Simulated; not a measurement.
## Run report: BN$_{2}$H$_{7}$O, molecular dynamics (part 1 of 3)

BN$_{2}$H$_{7}$O, computed with RKS r2SCAN/def2-SVP.

It belongs to a series of runs on one base structure; here: dynamics from the highest image of the converged band. Figures and captions count atoms from 1; the log counts them from 0 in places.

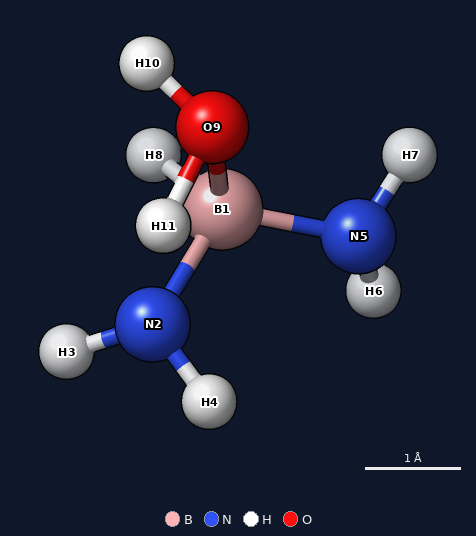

*The structure as given in the input (ball-and-stick view, seen at a tilt; atoms are numbered from 1 in the order of the input).*

Key numbers:

| quantity | value |
| --- | --- |
| outcome | finished |
| mean temperature over the second half | 729 K |
| trajectory | 200 steps, 100 fs |
| ensemble | nve |
| temperature in the input | 300.0 K |
| time step | 0.5 fs |
| potential energy (last step) | −5811.7438 eV |
| mean-field energy (last step) | −5811.7438 eV |
| largest force (length of the vector) (last step) | 2.407 eV/Å |
| hardware | 2 threads of Arm Neoverse V2, 24 GiB of memory available, shared host |
| wall time | 6.9 min (CPU time 14 min) |
| peak memory | 0.13 GiB |

Notes:

So short a trajectory is not equilibrated.

The input:
```yaml
crystal:
  periodic: [false, false, false]
  atoms:
    - { symbol: B, position_ang: [0.044899, 0.283857, 0.185489] }
    - { symbol: "N", position_ang: [0.030734, 0.01557, 1.731065] }
    - { symbol: H, position_ang: [-0.708185, -0.566703, 2.117385] }
    - { symbol: H, position_ang: [0.936074, -0.249018, 2.1193] }
    - { symbol: "N", position_ang: [1.406481, 0.141979, -0.379738] }
    - { symbol: H, position_ang: [1.659591, -0.834128, -0.536107] }
    - { symbol: H, position_ang: [1.491198, 0.60337, -1.285191] }
    - { symbol: H, position_ang: [-0.973502, -0.142541, -0.364715] }
    - { symbol: O, position_ang: [-0.194352, 1.887072, 0.444074] }
    - { symbol: H, position_ang: [-1.112134, 2.105961, 0.230266] }
    - { symbol: H, position_ang: [-0.176003, 1.354279, 1.485972] }
basis:
  gaussian: { orbitals: def2-SVP }
hamiltonian:
  xc: r2scan
md:
  timestep: 0.5
  n_steps: 200
  ensemble: nve
  temperature: 300.0
  initial_velocities: maxwell_boltzmann
  seed: 2225
```

Launch command:
```bash
dft run input.yaml --threads 2 --pin off --max-ram 3072MiB --backend cpu --events-out ev --progress --plain --runs-dir out
```

Output:
```
Engine: dft, aarch64-unknown-linux-gnu
Functional definition: r2SCAN
  parameter k0 = 0.174
  parameter k1 = 0.065
  parameter a1 = 4.9479
  exchange = r2scan_x(k0 = k0, k1 = k1, a1 = a1)
  correlation = r2scan_c
1047 factors; their error is unknown
mean field evaluation 1: about -5799.2645 eV, gradient 7.7e1 eV
mean field evaluation 2: about -5781.1926 eV, gradient 1.2e2 eV
mean field evaluation 4: about -5811.0604 eV, gradient 4.9e0 eV
mean field evaluation 8: about -5811.1170 eV, gradient 1.8e-1 eV
mean field evaluation 16: about -5811.0732 eV, gradient 7.2e-5 eV
mean field -5811.07319796 eV, -213.5530011380 hartree, gradient 1.2e-5 eV, S^2 0.000000; 0 other end points of the search recorded, 0 dependent functions left out
the calculation of the forces begins
reference -5811.07320717 eV, -213.5530014767 hartree; 17, 17 occupied and 74, 74 virtual orbitals, 1047 factors
md step     0: t =     0.00 fs  T =   300.0 K  F+E_penalty+E_count = -5811.07319796 eV  E_kin = 0.349002 eV  conserved = -5810.72419596 eV  (27 SCF iters)
these checks for a lower state are left out or cut short: starts, cluster_reference, orbital_swaps, neighbouring_geometries, increment
1047 factors; their error is unknown
mean field -5811.05928808 eV, -213.5524899594 hartree, gradient 1.3e-5 eV, S^2 0.000000; 0 other end points of the search recorded, 0 dependent functions left out
the calculation of the forces begins
reference -5811.05929732 eV, -213.5524902990 hartree; 17, 17 occupied and 74, 74 virtual orbitals, 1047 factors
md step     1: t =     0.50 fs  T =   288.5 K  F+E_penalty+E_count = -5811.05928808 eV  E_kin = 0.335598 eV  conserved = -5810.72369006 eV  (31 SCF iters)
[... from here on the SCF iterations and repeated set-up lines of each step are left out, up to the last step ...]
md step     2: t =     1.00 fs  T =   258.5 K  F+E_penalty+E_count = -5811.02347918 eV  E_kin = 0.300716 eV  conserved = -5810.72276290 eV  (30 SCF iters)
md step     3: t =     1.50 fs  T =   221.8 K  F+E_penalty+E_count = -5810.97983543 eV  E_kin = 0.258020 eV  conserved = -5810.72181499 eV  (32 SCF iters)
md step     4: t =     2.00 fs  T =   190.8 K  F+E_penalty+E_count = -5810.94310771 eV  E_kin = 0.221965 eV  conserved = -5810.72114267 eV  (31 SCF iters)
md step     5: t =     2.50 fs  T =   174.5 K  F+E_penalty+E_count = -5810.92390377 eV  E_kin = 0.202996 eV  conserved = -5810.72090778 eV  (30 SCF iters)
md step     6: t =     3.00 fs  T =   176.0 K  F+E_penalty+E_count = -5810.92595531 eV  E_kin = 0.204802 eV  conserved = -5810.72115306 eV  (32 SCF iters)
md step     7: t =     3.50 fs  T =   192.2 K  F+E_penalty+E_count = -5810.94538207 eV  E_kin = 0.223571 eV  conserved = -5810.72181107 eV  (31 SCF iters)
md step     8: t =     4.00 fs  T =   214.2 K  F+E_penalty+E_count = -5810.97184792 eV  E_kin = 0.249153 eV  conserved = -5810.72269448 eV  (31 SCF iters)
md step     9: t =     4.50 fs  T =   230.5 K  F+E_penalty+E_count = -5810.99169479 eV  E_kin = 0.268203 eV  conserved = -5810.72349198 eV  (31 SCF iters)
md step    10: t =     5.00 fs  T =   231.4 K  F+E_penalty+E_count = -5810.99296804 eV  E_kin = 0.269144 eV  conserved = -5810.72382390 eV  (31 SCF iters)
md step    11: t =     5.50 fs  T =   213.1 K  F+E_penalty+E_count = -5810.97126661 eV  E_kin = 0.247852 eV  conserved = -5810.72341486 eV  (31 SCF iters)
md step    12: t =     6.00 fs  T =   181.7 K  F+E_penalty+E_count = -5810.93368551 eV  E_kin = 0.211347 eV  conserved = -5810.72233812 eV  (30 SCF iters)
md step    13: t =     6.50 fs  T =   151.4 K  F+E_penalty+E_count = -5810.89728437 eV  E_kin = 0.176159 eV  conserved = -5810.72112547 eV  (31 SCF iters)
md step    14: t =     7.00 fs  T =   137.8 K  F+E_penalty+E_count = -5810.88080913 eV  E_kin = 0.160309 eV  conserved = -5810.72050029 eV  (31 SCF iters)
md step    15: t =     7.50 fs  T =   148.7 K  F+E_penalty+E_count = -5810.89385786 eV  E_kin = 0.173019 eV  conserved = -5810.72083904 eV  (31 SCF iters)
md step    16: t =     8.00 fs  T =   180.0 K  F+E_penalty+E_count = -5810.93131359 eV  E_kin = 0.209448 eV  conserved = -5810.72186580 eV  (30 SCF iters)
md step    17: t =     8.50 fs  T =   218.8 K  F+E_penalty+E_count = -5810.97742087 eV  E_kin = 0.254522 eV  conserved = -5810.72289874 eV  (29 SCF iters)
md step    18: t =     9.00 fs  T =   251.5 K  F+E_penalty+E_count = -5811.01598082 eV  E_kin = 0.292601 eV  conserved = -5810.72338006 eV  (30 SCF iters)
md step    19: t =     9.50 fs  T =   271.5 K  F+E_penalty+E_count = -5811.03898528 eV  E_kin = 0.315800 eV  conserved = -5810.72318511 eV  (30 SCF iters)
md step    20: t =    10.00 fs  T =   280.5 K  F+E_penalty+E_count = -5811.04892403 eV  E_kin = 0.326364 eV  conserved = -5810.72255968 eV  (31 SCF iters)
md step    21: t =    10.50 fs  T =   286.7 K  F+E_penalty+E_count = -5811.05537342 eV  E_kin = 0.333488 eV  conserved = -5810.72188550 eV  (31 SCF iters)
md step    22: t =    11.00 fs  T =   298.9 K  F+E_penalty+E_count = -5811.06924951 eV  E_kin = 0.347766 eV  conserved = -5810.72148360 eV  (31 SCF iters)
md step    23: t =    11.50 fs  T =   323.4 K  F+E_penalty+E_count = -5811.09778745 eV  E_kin = 0.376274 eV  conserved = -5810.72151315 eV  (31 SCF iters)
md step    24: t =    12.00 fs  T =   361.0 K  F+E_penalty+E_count = -5811.14193997 eV  E_kin = 0.420007 eV  conserved = -5810.72193258 eV  (30 SCF iters)
md step    25: t =    12.50 fs  T =   407.7 K  F+E_penalty+E_count = -5811.19684613 eV  E_kin = 0.474334 eV  conserved = -5810.72251184 eV  (31 SCF iters)
md step    26: t =    13.00 fs  T =   457.4 K  F+E_penalty+E_count = -5811.25511069 eV  E_kin = 0.532169 eV  conserved = -5810.72294214 eV  (31 SCF iters)
md step    27: t =    13.50 fs  T =   505.6 K  F+E_penalty+E_count = -5811.31119155 eV  E_kin = 0.588139 eV  conserved = -5810.72305248 eV  (31 SCF iters)
md step    28: t =    14.00 fs  T =   550.8 K  F+E_penalty+E_count = -5811.36380950 eV  E_kin = 0.640823 eV  conserved = -5810.72298658 eV  (31 SCF iters)
md step    29: t =    14.50 fs  T =   594.1 K  F+E_penalty+E_count = -5811.41413064 eV  E_kin = 0.691092 eV  conserved = -5810.72303857 eV  (30 SCF iters)
md step    30: t =    15.00 fs  T =   634.8 K  F+E_penalty+E_count = -5811.46180660 eV  E_kin = 0.738470 eV  conserved = -5810.72333694 eV  (29 SCF iters)
md step    31: t =    15.50 fs  T =   670.2 K  F+E_penalty+E_count = -5811.50337921 eV  E_kin = 0.779699 eV  conserved = -5810.72368026 eV  (29 SCF iters)
md step    32: t =    16.00 fs  T =   697.0 K  F+E_penalty+E_count = -5811.53468786 eV  E_kin = 0.810824 eV  conserved = -5810.72386356 eV  (30 SCF iters)
md step    33: t =    16.50 fs  T =   713.2 K  F+E_penalty+E_count = -5811.55353648 eV  E_kin = 0.829645 eV  conserved = -5810.72389106 eV  (30 SCF iters)
md step    34: t =    17.00 fs  T =   718.3 K  F+E_penalty+E_count = -5811.55953327 eV  E_kin = 0.835619 eV  conserved = -5810.72391475 eV  (30 SCF iters)
md step    35: t =    17.50 fs  T =   712.0 K  F+E_penalty+E_count = -5811.55224024 eV  E_kin = 0.828293 eV  conserved = -5810.72394772 eV  (30 SCF iters)
md step    36: t =    18.00 fs  T =   693.9 K  F+E_penalty+E_count = -5811.53113010 eV  E_kin = 0.807290 eV  conserved = -5810.72384056 eV  (29 SCF iters)
md step    37: t =    18.50 fs  T =   665.8 K  F+E_penalty+E_count = -5811.49794340 eV  E_kin = 0.774512 eV  conserved = -5810.72343121 eV  (28 SCF iters)
md step    38: t =    19.00 fs  T =   632.7 K  F+E_penalty+E_count = -5811.45888947 eV  E_kin = 0.736100 eV  conserved = -5810.72278961 eV  (30 SCF iters)
md step    39: t =    19.50 fs  T =   603.1 K  F+E_penalty+E_count = -5811.42374404 eV  E_kin = 0.701599 eV  conserved = -5810.72214484 eV  (30 SCF iters)
md step    40: t =    20.00 fs  T =   584.9 K  F+E_penalty+E_count = -5811.40225124 eV  E_kin = 0.680460 eV  conserved = -5810.72179086 eV  (31 SCF iters)
md step    41: t =    20.50 fs  T =   582.7 K  F+E_penalty+E_count = -5811.39974671 eV  E_kin = 0.677836 eV  conserved = -5810.72191056 eV  (30 SCF iters)
md step    42: t =    21.00 fs  T =   594.6 K  F+E_penalty+E_count = -5811.41423673 eV  E_kin = 0.691704 eV  conserved = -5810.72253297 eV  (31 SCF iters)
md step    43: t =    21.50 fs  T =   612.6 K  F+E_penalty+E_count = -5811.43615587 eV  E_kin = 0.712697 eV  conserved = -5810.72345878 eV  (30 SCF iters)
md step    44: t =    22.00 fs  T =   625.2 K  F+E_penalty+E_count = -5811.45159868 eV  E_kin = 0.727328 eV  conserved = -5810.72427055 eV  (30 SCF iters)
md step    45: t =    22.50 fs  T =   622.7 K  F+E_penalty+E_count = -5811.44888768 eV  E_kin = 0.724444 eV  conserved = -5810.72444352 eV  (29 SCF iters)
md step    46: t =    23.00 fs  T =   604.1 K  F+E_penalty+E_count = -5811.42640956 eV  E_kin = 0.702735 eV  conserved = -5810.72367485 eV  (29 SCF iters)
md step    47: t =    23.50 fs  T =   579.7 K  F+E_penalty+E_count = -5811.39663381 eV  E_kin = 0.674336 eV  conserved = -5810.72229823 eV  (29 SCF iters)
md step    48: t =    24.00 fs  T =   566.8 K  F+E_penalty+E_count = -5811.38061388 eV  E_kin = 0.659347 eV  conserved = -5810.72126661 eV  (29 SCF iters)
md step    49: t =    24.50 fs  T =   578.1 K  F+E_penalty+E_count = -5811.39386498 eV  E_kin = 0.672492 eV  conserved = -5810.72137338 eV  (29 SCF iters)
md step    50: t =    25.00 fs  T =   612.4 K  F+E_penalty+E_count = -5811.43492131 eV  E_kin = 0.712485 eV  conserved = -5810.72243674 eV  (29 SCF iters)
md step    51: t =    25.50 fs  T =   656.9 K  F+E_penalty+E_count = -5811.48775088 eV  E_kin = 0.764186 eV  conserved = -5810.72356522 eV  (30 SCF iters)
md step    52: t =    26.00 fs  T =   696.5 K  F+E_penalty+E_count = -5811.53444603 eV  E_kin = 0.810301 eV  conserved = -5810.72414531 eV  (29 SCF iters)
md step    53: t =    26.50 fs  T =   722.4 K  F+E_penalty+E_count = -5811.56465548 eV  E_kin = 0.840436 eV  conserved = -5810.72421918 eV  (29 SCF iters)
md step    54: t =    27.00 fs  T =   732.3 K  F+E_penalty+E_count = -5811.57591554 eV  E_kin = 0.851860 eV  conserved = -5810.72405564 eV  (29 SCF iters)
md step    55: t =    27.50 fs  T =   727.6 K  F+E_penalty+E_count = -5811.57016577 eV  E_kin = 0.846407 eV  conserved = -5810.72375900 eV  (30 SCF iters)
md step    56: t =    28.00 fs  T =   712.3 K  F+E_penalty+E_count = -5811.55198567 eV  E_kin = 0.828665 eV  conserved = -5810.72332051 eV  (28 SCF iters)
md step    57: t =    28.50 fs  T =   692.4 K  F+E_penalty+E_count = -5811.52831297 eV  E_kin = 0.805506 eV  conserved = -5810.72280737 eV  (30 SCF iters)
md step    58: t =    29.00 fs  T =   674.6 K  F+E_penalty+E_count = -5811.50721699 eV  E_kin = 0.784828 eV  conserved = -5810.72238947 eV  (30 SCF iters)
md step    59: t =    29.50 fs  T =   664.5 K  F+E_penalty+E_count = -5811.49530434 eV  E_kin = 0.773074 eV  conserved = -5810.72223069 eV  (29 SCF iters)
md step    60: t =    30.00 fs  T =   664.4 K  F+E_penalty+E_count = -5811.49527257 eV  E_kin = 0.772889 eV  conserved = -5810.72238377 eV  (29 SCF iters)
md step    61: t =    30.50 fs  T =   672.6 K  F+E_penalty+E_count = -5811.50516982 eV  E_kin = 0.782412 eV  conserved = -5810.72275767 eV  (29 SCF iters)
md step    62: t =    31.00 fs  T =   684.8 K  F+E_penalty+E_count = -5811.51983089 eV  E_kin = 0.796659 eV  conserved = -5810.72317153 eV  (29 SCF iters)
md step    63: t =    31.50 fs  T =   696.4 K  F+E_penalty+E_count = -5811.53364115 eV  E_kin = 0.810178 eV  conserved = -5810.72346364 eV  (29 SCF iters)
md step    64: t =    32.00 fs  T =   704.4 K  F+E_penalty+E_count = -5811.54298206 eV  E_kin = 0.819416 eV  conserved = -5810.72356617 eV  (29 SCF iters)
md step    65: t =    32.50 fs  T =   708.1 K  F+E_penalty+E_count = -5811.54724188 eV  E_kin = 0.823759 eV  conserved = -5810.72348267 eV  (29 SCF iters)
md step    66: t =    33.00 fs  T =   709.4 K  F+E_penalty+E_count = -5811.54856967 eV  E_kin = 0.825291 eV  conserved = -5810.72327909 eV  (30 SCF iters)
md step    67: t =    33.50 fs  T =   711.2 K  F+E_penalty+E_count = -5811.55053202 eV  E_kin = 0.827408 eV  conserved = -5810.72312383 eV  (29 SCF iters)
md step    68: t =    34.00 fs  T =   715.5 K  F+E_penalty+E_count = -5811.55549959 eV  E_kin = 0.832353 eV  conserved = -5810.72314690 eV  (29 SCF iters)
md step    69: t =    34.50 fs  T =   721.8 K  F+E_penalty+E_count = -5811.56294342 eV  E_kin = 0.839737 eV  conserved = -5810.72320679 eV  (30 SCF iters)
md step    70: t =    35.00 fs  T =   729.2 K  F+E_penalty+E_count = -5811.57140995 eV  E_kin = 0.848295 eV  conserved = -5810.72311447 eV  (30 SCF iters)
md step    71: t =    35.50 fs  T =   737.6 K  F+E_penalty+E_count = -5811.58108554 eV  E_kin = 0.858072 eV  conserved = -5810.72301366 eV  (30 SCF iters)
md step    72: t =    36.00 fs  T =   746.9 K  F+E_penalty+E_count = -5811.59208742 eV  E_kin = 0.868917 eV  conserved = -5810.72317045 eV  (30 SCF iters)
md step    73: t =    36.50 fs  T =   754.4 K  F+E_penalty+E_count = -5811.60113384 eV  E_kin = 0.877607 eV  conserved = -5810.72352701 eV  (30 SCF iters)
md step    74: t =    37.00 fs  T =   755.3 K  F+E_penalty+E_count = -5811.60241786 eV  E_kin = 0.878655 eV  conserved = -5810.72376251 eV  (29 SCF iters)
md step    75: t =    37.50 fs  T =   746.5 K  F+E_penalty+E_count = -5811.59206437 eV  E_kin = 0.868384 eV  conserved = -5810.72368043 eV  (29 SCF iters)
md step    76: t =    38.00 fs  T =   728.7 K  F+E_penalty+E_count = -5811.57102792 eV  E_kin = 0.847680 eV  conserved = -5810.72334766 eV  (28 SCF iters)
md step    77: t =    38.50 fs  T =   706.0 K  F+E_penalty+E_count = -5811.54430528 eV  E_kin = 0.821372 eV  conserved = -5810.72293365 eV  (29 SCF iters)
md step    78: t =    39.00 fs  T =   684.2 K  F+E_penalty+E_count = -5811.51852744 eV  E_kin = 0.795988 eV  conserved = -5810.72253947 eV  (29 SCF iters)
md step    79: t =    39.50 fs  T =   668.8 K  F+E_penalty+E_count = -5811.50030325 eV  E_kin = 0.778096 eV  conserved = -5810.72220701 eV  (29 SCF iters)
md step    80: t =    40.00 fs  T =   664.7 K  F+E_penalty+E_count = -5811.49528145 eV  E_kin = 0.773239 eV  conserved = -5810.72204268 eV  (30 SCF iters)
md step    81: t =    40.50 fs  T =   674.0 K  F+E_penalty+E_count = -5811.50632398 eV  E_kin = 0.784076 eV  conserved = -5810.72224793 eV  (29 SCF iters)
md step    82: t =    41.00 fs  T =   694.3 K  F+E_penalty+E_count = -5811.53058175 eV  E_kin = 0.807673 eV  conserved = -5810.72290879 eV  (30 SCF iters)
md step    83: t =    41.50 fs  T =   717.6 K  F+E_penalty+E_count = -5811.55852415 eV  E_kin = 0.834780 eV  conserved = -5810.72374379 eV  (29 SCF iters)
md step    84: t =    42.00 fs  T =   734.1 K  F+E_penalty+E_count = -5811.57822747 eV  E_kin = 0.853995 eV  conserved = -5810.72423222 eV  (29 SCF iters)
md step    85: t =    42.50 fs  T =   738.2 K  F+E_penalty+E_count = -5811.58289193 eV  E_kin = 0.858800 eV  conserved = -5810.72409153 eV  (30 SCF iters)
md step    86: t =    43.00 fs  T =   731.9 K  F+E_penalty+E_count = -5811.57493522 eV  E_kin = 0.851433 eV  conserved = -5810.72350236 eV  (30 SCF iters)
md step    87: t =    43.50 fs  T =   722.7 K  F+E_penalty+E_count = -5811.56351298 eV  E_kin = 0.840698 eV  conserved = -5810.72281467 eV  (29 SCF iters)
md step    88: t =    44.00 fs  T =   719.5 K  F+E_penalty+E_count = -5811.55925931 eV  E_kin = 0.836978 eV  conserved = -5810.72228102 eV  (29 SCF iters)
md step    89: t =    44.50 fs  T =   728.9 K  F+E_penalty+E_count = -5811.57004225 eV  E_kin = 0.847914 eV  conserved = -5810.72212836 eV  (28 SCF iters)
md step    90: t =    45.00 fs  T =   752.1 K  F+E_penalty+E_count = -5811.59744121 eV  E_kin = 0.874928 eV  conserved = -5810.72251355 eV  (29 SCF iters)
md step    91: t =    45.50 fs  T =   783.5 K  F+E_penalty+E_count = -5811.63476976 eV  E_kin = 0.911480 eV  conserved = -5810.72328931 eV  (28 SCF iters)
md step    92: t =    46.00 fs  T =   812.7 K  F+E_penalty+E_count = -5811.66948557 eV  E_kin = 0.945421 eV  conserved = -5810.72406473 eV  (29 SCF iters)
md step    93: t =    46.50 fs  T =   829.1 K  F+E_penalty+E_count = -5811.68903311 eV  E_kin = 0.964510 eV  conserved = -5810.72452311 eV  (29 SCF iters)
md step    94: t =    47.00 fs  T =   826.3 K  F+E_penalty+E_count = -5811.68579471 eV  E_kin = 0.961244 eV  conserved = -5810.72455079 eV  (29 SCF iters)
md step    95: t =    47.50 fs  T =   803.7 K  F+E_penalty+E_count = -5811.65914060 eV  E_kin = 0.934998 eV  conserved = -5810.72414247 eV  (30 SCF iters)
md step    96: t =    48.00 fs  T =   767.0 K  F+E_penalty+E_count = -5811.61560824 eV  E_kin = 0.892255 eV  conserved = -5810.72335357 eV  (28 SCF iters)
md step    97: t =    48.50 fs  T =   726.7 K  F+E_penalty+E_count = -5811.56779338 eV  E_kin = 0.845402 eV  conserved = -5810.72239130 eV  (30 SCF iters)
md step    98: t =    49.00 fs  T =   695.6 K  F+E_penalty+E_count = -5811.53082634 eV  E_kin = 0.809168 eV  conserved = -5810.72165834 eV  (29 SCF iters)
md step    99: t =    49.50 fs  T =   683.0 K  F+E_penalty+E_count = -5811.51611208 eV  E_kin = 0.794556 eV  conserved = -5810.72155646 eV  (29 SCF iters)
md step   100: t =    50.00 fs  T =   690.4 K  F+E_penalty+E_count = -5811.52537092 eV  E_kin = 0.803219 eV  conserved = -5810.72215220 eV  (30 SCF iters)
md step   101: t =    50.50 fs  T =   710.6 K  F+E_penalty+E_count = -5811.54972310 eV  E_kin = 0.826641 eV  conserved = -5810.72308254 eV  (30 SCF iters)
md step   102: t =    51.00 fs  T =   731.7 K  F+E_penalty+E_count = -5811.57506470 eV  E_kin = 0.851212 eV  conserved = -5810.72385236 eV  (29 SCF iters)
md step   103: t =    51.50 fs  T =   743.8 K  F+E_penalty+E_count = -5811.58947980 eV  E_kin = 0.865276 eV  conserved = -5810.72420427 eV  (30 SCF iters)
```
